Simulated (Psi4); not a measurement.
**Property calculation of BNH4 (charge −1)**

BNH4, charge −1, multiplicity 2, SMILES [BH2-]N, computed with PBE0/6-311++G(3df,3pd), UKS (Psi4 1.11).

The geometry comes from this level: GFN2-xTB.

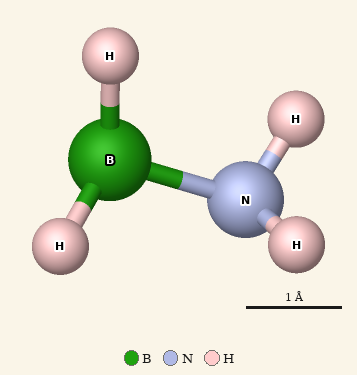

The input geometry (ball-and-stick view, seen at a tilt).

**Input (bh4n.dat)**
```
memory 1.6 GB

molecule molecule1 {
  -1 2
  B     -0.77327593    -1.29327187     0.34247507
  N     -0.33090994     1.64194524     0.18617582
  H      1.17208373    -2.50023994     1.08451382
  H     -1.52635069    -2.13905659    -1.72976081
  H      0.55977467     2.14296832    -1.46714557
  H      0.89867816     2.14765484     1.58372277
  units bohr
  symmetry c1
}

set globals {
  basis                6-311++G(3df,3pd)
  reference            uks
  puream               true
  scf_type             pk
  dft_radial_points    99
  dft_spherical_points 590
  maxiter              150
}

energy_value, wavefunction = energy('pbe0', return_wfn=True)
oeprop(wavefunction, 'DIPOLE', 'QUADRUPOLE', 'MULLIKEN_CHARGES', 'LOWDIN_CHARGES', title='PBE0')
```

Hardware: 1 thread of AMD EPYC (Zen 5), 16 GiB of memory available, shared host.

Launch command:
```bash
psi4 -i bh4n.dat -o bh4n.out -n 1
```

**The program's output**
```
Psi4 1.11 release

   => Loading Basis Set <=

    Name: 6-311++G(3DF,3PD)
    Role: ORBITAL
    Keyword: BASIS

         ---------------------------------------------------------
                                   SCF
                              UKS Reference
                        1 Threads,   1525 MiB Core
         ---------------------------------------------------------

  ==> Geometry <==

    Molecular point group: c1
    Full point group: C1

    Geometry (in Bohr), charge = -1, multiplicity = 2:

       Center              X                  Y                   Z               Mass
    ------------   -----------------  -----------------  -----------------  -----------------
         B           -0.358928944031    -1.582589689672     0.141238867738    11.009305360000
         N            0.083437045969     1.352627420328    -0.015060382262    14.003074004430
         H            1.586430715969    -2.789557759672     0.883277617738     1.007825032230
         H           -1.112003704031    -2.428374409672    -1.930997012262     1.007825032230
         H            0.974121655969     1.853650500328    -1.668381772262     1.007825032230
         H            1.313025145969     1.858337020328     1.382486567738     1.007825032230

  Running in c1 symmetry.

  Rotational constants: A =      3.78790  B =      0.75427  C =      0.69097 [cm^-1]
  Rotational constants: A = 113558.51681  B =  22612.41233  C =  20714.89684 [MHz]
  Nuclear repulsion =   30.167217754123133

  Charge       = -1
  Multiplicity = 2
  Electrons    = 17
  Nalpha       = 9
  Nbeta        = 8

  ==> Algorithm <==

  SCF Algorithm Type is PK.
  DIIS enabled.
  MOM disabled.
  Fractional occupation disabled.
  Guess Type is SAD.
  Energy threshold   = 1.00e-06
  Density threshold  = 1.00e-06
  Integral threshold = 1.00e-12

  ==> Primary Basis <==

  Basis Set: 6-311++G(3DF,3PD)
    Blend: 6-311++G(3DF,3PD)
    Number of shells: 58
    Number of basis functions: 150
    Number of Cartesian functions: 166
    Spherical Harmonics?: true
    Max angular momentum: 3

  ==> DFT Potential <==

   => LibXC <=

    Version 7.1.2

   => Composite Functional: PBE0 <=

    PBE0 Hyb-GGA Exchange-Correlation Functional

    Deriv               =              1
    GGA                 =           TRUE
    Meta                =          FALSE

    Exchange Hybrid     =           TRUE
    MP2 Hybrid          =          FALSE

   => Exchange Functionals <=

    0.7500   Perdew, Burke & Ernzerhof

   => Exact (HF) Exchange <=

    0.2500               HF

   => Correlation Functionals <=

    1.0000   Perdew, Burke & Ernzerhof

   => LibXC Density Thresholds  <==

    XC_HYB_GGA_XC_PBEH:  1.00E-15

   => Molecular Quadrature <=

    Radial Scheme          =       TREUTLER
    Pruning Scheme         =           NONE
    Nuclear Scheme         =       TREUTLER

    Blocking Scheme        =         OCTREE
    BS radius alpha        =              1
    Pruning alpha          =              1
    Radial Points          =             99
    Spherical Points       =            590
    Total Points           =         338572
    Total Blocks           =           2460
    Max Points             =            256
    Max Functions          =            150
    Weights Tolerance      =       1.00E-15

  ==> Integral Setup <==

  Using integral reordering PK algorithm.
  Sizing the integral batches needed.
  Building batch lookup table.
   Calculation information:
      Number of atoms:                   6
      Number of AO shells:              58
      Number of primitives:             84
      Number of atomic orbitals:       166
      Number of basis functions:       150

      Integral cutoff                 1.00e-12
      Number of threads:                 1

	Batch   1 pq = [       0,   11325] index = [             0,64133475] size =     64133475
  Task number: 3
  Buffer size: 30375000
  Buffer per thread: 2
  We computed 1587176 shell quartets total.
  Whereas there are 1464616 unique shell quartets.
     8.37 percent of shell quartets recomputed by reordering.

  ==> DiskJK: Disk-Based J/K Matrices <==

    J tasked:                  Yes
    K tasked:                  Yes
    wK tasked:                  No
    Memory [MiB]:             1029
    Schwarz Cutoff:          1E-12

  Cached 8.3% of DFT collocation blocks in 0.103 [GiB].

  Minimum eigenvalue in the overlap matrix is 2.8551136284E-04.
  Reciprocal condition number of the overlap matrix is 2.8883071051E-05.
    Using symmetric orthogonalization.

  ==> Pre-Iterations <==

  SCF Guess: Superposition of Atomic Densities via on-the-fly atomic UHF (no occupation information).

   -------------------------
    Irrep   Nso     Nmo
   -------------------------
     A        150     150
   -------------------------
    Total     150     150
   -------------------------

  ==> Iterations <==

                        Total Energy        Delta E     RMS |[F,P]|

   @UKS iter SAD:   -81.15134895379420   -8.11513e+01   0.00000e+00
   @UKS iter   1:   -81.46634277686458   -3.14994e-01   5.98920e-03 DIIS/ADIIS
   @UKS iter   2:   -79.36170105351864    2.10464e+00   1.15117e-02 DIIS/ADIIS
   @UKS iter   3:   -81.86908144363389   -2.50738e+00   1.34621e-03 DIIS/ADIIS
   @UKS iter   4:   -81.88979981778961   -2.07184e-02   6.54279e-04 DIIS/ADIIS
   @UKS iter   5:   -81.89510806003526   -5.30824e-03   2.23551e-04 DIIS/ADIIS
   @UKS iter   6:   -81.89585220465010   -7.44145e-04   3.78905e-05 DIIS
   @UKS iter   7:   -81.89588563243196   -3.34278e-05   1.77686e-05 DIIS
   @UKS iter   8:   -81.89589583929806   -1.02069e-05   4.72940e-06 DIIS
   @UKS iter   9:   -81.89589730953337   -1.47024e-06   1.30088e-06 DIIS
   @UKS iter  10:   -81.89589747437680   -1.64843e-07   4.14871e-07 DIIS
  Energy and wave function converged.

  ==> Post-Iterations <==

   Electrons on quadrature grid:
      Nalpha   =    9.0000035416 ; deviation = 3.542e-06
      Nbeta    =    7.9999997754 ; deviation = -2.246e-07
      Ntotal   =   17.0000033170 ; deviation = 3.317e-06

   @Spin Contamination Metric:   3.375684100E-03
   @S^2 Expected:                7.500000000E-01
   @S^2 Observed:                7.533756841E-01
   @S   Expected:                5.000000000E-01
   @S   Observed:                5.000000000E-01

    Orbital Energies [Eh]
    ---------------------

    Alpha Occupied:

       1A    -14.151137     2A     -6.549670     3A     -0.649990
       4A     -0.285736     5A     -0.274710     6A     -0.170055
       7A     -0.108053     8A     -0.060681     9A      0.064513

    Alpha Virtual:

      10A      0.129711    11A      0.155882    12A      0.165207
      13A      0.176488    14A      0.184702    15A      0.191757
      16A      0.194298    17A      0.203600    18A      0.273096
      19A      0.299241    20A      0.321659    21A      0.332072
      22A      0.337521    23A      0.370272    24A      0.382682
      25A      0.388975    26A      0.411238    27A      0.418552
      28A      0.439329    29A      0.468215    30A      0.478358
      31A      0.544447    32A      0.575520    33A      0.582017
      34A      0.599070    35A      0.636353    36A      0.654242
      37A      0.675145    38A      0.689943    39A      0.695874
      40A      0.710028    41A      0.742455    42A      0.754281
      43A      0.759946    44A      0.788962    45A      0.822190
      46A      0.839394    47A      0.863874    48A      0.945108
      49A      0.982789    50A      0.985871    51A      1.026784
      52A      1.051557    53A      1.059893    54A      1.079063
      55A      1.136353    56A      1.168338    57A      1.193122
      58A      1.247219    59A      1.392608    60A      1.450037
      61A      1.486111    62A      1.526894    63A      1.589421
      64A      1.638011    65A      1.718317    66A      1.924258
      67A      1.997332    68A      2.023403    69A      2.027720
      70A      2.067817    71A      2.090669    72A      2.119496
      73A      2.161202    74A      2.185643    75A      2.260242
      76A      2.271857    77A      2.358498    78A      2.374660
      79A      2.433752    80A      2.458309    81A      2.511532
      82A      2.574652    83A      2.601150    84A      2.628594
      85A      2.701337    86A      2.833400    87A      2.871646
      88A      2.900260    89A      2.984204    90A      3.058527
      91A      3.194341    92A      3.198068    93A      3.233632
      94A      3.312070    95A      3.337550    96A      3.368044
      97A      3.417619    98A      3.485375    99A      3.489841
     100A      3.582174   101A      3.627414   102A      3.727150
     103A      3.746483   104A      3.787740   105A      3.933024
     106A      4.000447   107A      4.063699   108A      4.095953
     109A      4.150587   110A      4.213069   111A      4.279432
     112A      4.342444   113A      4.437306   114A      4.504926
     115A      4.564724   116A      4.672930   117A      4.751336
     118A      4.765707   119A      4.856030   120A      5.050185
     121A      5.078749   122A      5.168496   123A      5.273032
     124A      5.394354   125A      5.449456   126A      5.467956
     127A      5.516777   128A      5.605715   129A      5.788387
     130A      6.074260   131A      6.432373   132A      8.569415
     133A      8.651984   134A      8.709671   135A      8.723088
     136A      8.772174   137A      8.809347   138A      8.863009
     139A      8.937134   140A      9.405920   141A      9.481972
     142A      9.537664   143A      9.791513   144A     10.879789
     145A     10.976293   146A     11.024495   147A     11.489250
     148A     11.837645   149A     16.288434   150A     37.264487

    Beta Occupied:

       1A    -14.149952     2A     -6.542043     3A     -0.647185
       4A     -0.273711     5A     -0.267685     6A     -0.162423
       7A     -0.101293     8A     -0.051239

    Beta Virtual:

       9A      0.135318    10A      0.161127    11A      0.170498
      12A      0.175350    13A      0.190154    14A      0.197015
      15A      0.204730    16A      0.211753    17A      0.246625
      18A      0.279064    19A      0.304071    20A      0.325230
      21A      0.337903    22A      0.344354    23A      0.376719
      24A      0.393644    25A      0.399980    26A      0.419647
      27A      0.441340    28A      0.453607    29A      0.478817
      30A      0.495650    31A      0.570782    32A      0.582334
      33A      0.587648    34A      0.609587    35A      0.647516
      36A      0.666447    37A      0.684585    38A      0.698347
      39A      0.712698    40A      0.721281    41A      0.747357
      42A      0.764063    43A      0.766099    44A      0.794957
      45A      0.827366    46A      0.851270    47A      0.870886
      48A      0.950731    49A      0.986769    50A      0.994091
      51A      1.032635    52A      1.058633    53A      1.066224
      54A      1.085491    55A      1.147205    56A      1.175377
      57A      1.200674    58A      1.254411    59A      1.396684
      60A      1.480391    61A      1.510665    62A      1.542779
      63A      1.613028    64A      1.652742    65A      1.723537
      66A      1.938812    67A      2.008469    68A      2.034332
      69A      2.052545    70A      2.089581    71A      2.114262
      72A      2.136629    73A      2.172638    74A      2.193177
      75A      2.271315    76A      2.290154    77A      2.370825
      78A      2.379078    79A      2.441472    80A      2.466819
      81A      2.527873    82A      2.587882    83A      2.608257
      84A      2.633032    85A      2.707981    86A      2.839229
      87A      2.877952    88A      2.905076    89A      2.990400
      90A      3.063427    91A      3.196855    92A      3.204108
      93A      3.237546    94A      3.316474    95A      3.341890
      96A      3.371377    97A      3.421900    98A      3.491943
      99A      3.493424   100A      3.587888   101A      3.631733
     102A      3.732402   103A      3.752165   104A      3.793245
     105A      3.936532   106A      4.004395   107A      4.069080
     108A      4.102028   109A      4.158025   110A      4.224385
     111A      4.287015   112A      4.348385   113A      4.445107
     114A      4.508850   115A      4.571866   116A      4.679956
     117A      4.754253   118A      4.771365   119A      4.859380
     120A      5.071133   121A      5.100503   122A      5.184983
     123A      5.286050   124A      5.397194   125A      5.452301
     126A      5.471300   127A      5.529298   128A      5.607495
     129A      5.796385   130A      6.079900   131A      6.434757
     132A      8.572490   133A      8.654920   134A      8.710520
     135A      8.728319   136A      8.773469   137A      8.812381
     138A      8.863592   139A      8.937277   140A      9.409218
     141A      9.483347   142A      9.540202   143A      9.792741
     144A     10.883604   145A     10.978910   146A     11.027968
     147A     11.490472   148A     11.839706   149A     16.299460
     150A     37.265685

    Final Occupation by Irrep:
              A
    DOCC [     8 ]
    SOCC [     1 ]
    NA   [     9 ]
    NB   [     8 ]

  @UKS Final Energy:   -81.89589747437680

   => Energetics <=

    Nuclear Repulsion Energy =             30.1672177541231328
    One-Electron Energy =                -172.9795875553808173
    Two-Electron Energy =                  70.3874448338653025
    DFT Exchange-Correlation Energy =      -9.4709725069844080
    Empirical Dispersion Energy =           0.0000000000000000
    VV10 Nonlocal Energy =                  0.0000000000000000
    Total Energy =                        -81.8958974743767953

  UHF NO Occupations:
  HONO-2 :    7  A 1.9997586
  HONO-1 :    8  A 1.9988742
  HONO-0 :    9  A 1.0000000
  LUNO+0 :   10  A 0.0011258
  LUNO+1 :   11  A 0.0002414
  LUNO+2 :   12  A 0.0001971
  LUNO+3 :   13  A 0.0001082

Computation Completed

Properties will be evaluated at   0.000000,   0.000000,   0.000000 [a0]

Properties computed using the SCF density matrix

 Multipole Moments:

 ------------------------------------------------------------------------------------
     Multipole            Electronic (a.u.)      Nuclear  (a.u.)        Total (a.u.)
 ------------------------------------------------------------------------------------

 L = 1.  Multiply by 2.5417464519 to convert [e a0] to [Debye]
 Dipole X            :         -0.5256624            1.5509884            1.0253260
 Dipole Y            :          1.4445857            0.0494988            1.4940845
 Dipole Z            :          0.1775885           -0.7328429           -0.5552544
 Magnitude           :                                                    1.8952281

 ------------------------------------------------------------------------------------

	total time  =         29 seconds =       0.48 minutes

Properties will be evaluated at   0.000000,   0.000000,   0.000000 [a0]

Properties computed using the PBE0 density matrix

 Multipole Moments:

 ------------------------------------------------------------------------------------
     Multipole            Electronic (a.u.)      Nuclear  (a.u.)        Total (a.u.)
 ------------------------------------------------------------------------------------

 L = 1.  Multiply by 2.5417464519 to convert [e a0] to [Debye]
 Dipole X            :         -0.5256624            1.5509884            1.0253260
 Dipole Y            :          1.4445857            0.0494988            1.4940845
 Dipole Z            :          0.1775885           -0.7328429           -0.5552544
 Magnitude           :                                                    1.8952281

 L = 2.  Multiply by 1.3450342976 to convert [e a0^2] to [Debye ang]
 Quadrupole XX       :        -25.2134592            7.1191448          -18.0943144
 Quadrupole XY       :         -6.0579124            6.1508464            0.0929340
 Quadrupole XZ       :         -2.0416513            3.4762976            1.4346464
 Quadrupole YY       :        -67.1500297           45.8982286          -21.2518011
 Quadrupole YZ       :          0.6293752            0.4415456            1.0709208
 Quadrupole ZZ       :        -26.2032150            9.3050255          -16.8981896
 Traceless XX        :         14.3087755          -13.6549882            0.6537873
 Traceless YY        :        -27.6277951           25.1240957           -2.5036994
 Traceless ZZ        :         13.3190196          -11.4691075            1.8499121

 ------------------------------------------------------------------------------------
  Mulliken Charges: (a.u.)
   Center  Symbol    Alpha    Beta     Spin     Total
       1     B     3.16596  2.04598  1.11999 -0.21194
       2     N     3.83591  3.94067 -0.10476 -0.77659
       3     H     0.56820  0.62346 -0.05526 -0.19166
       4     H     0.60691  0.62900 -0.02209 -0.23591
       5     H     0.43022  0.38044  0.04978  0.18934
       6     H     0.39280  0.38045  0.01235  0.22675

   Total alpha =  9.00000, Total beta =  8.00000, Total charge = -1.00000

  Lowdin Charges: (a.u.)
   Center  Symbol    Alpha    Beta     Spin     Total
       1     B     3.10504  2.37099  0.73405 -0.47603
       2     N     3.40790  3.31336  0.09454  0.27874
       3     H     0.61402  0.54735  0.06667 -0.16137
       4     H     0.60951  0.55142  0.05809 -0.16092
       5     H     0.63374  0.60052  0.03321 -0.23426
       6     H     0.62979  0.61636  0.01343 -0.24615

  Total alpha =  9.00000, Total beta =  8.00000, Total charge = -1.00000

    Psi4 run time: 0:00:28.59
```

**Results in brief**

- outcome: converged
- total energy: −81.895897 hartree
- basis functions: 150
- ⟨S²⟩: 0.753
- wall time: 29 s
- peak memory: 1.2 GiB

The record of the run, not the program, notes: unbound anion.
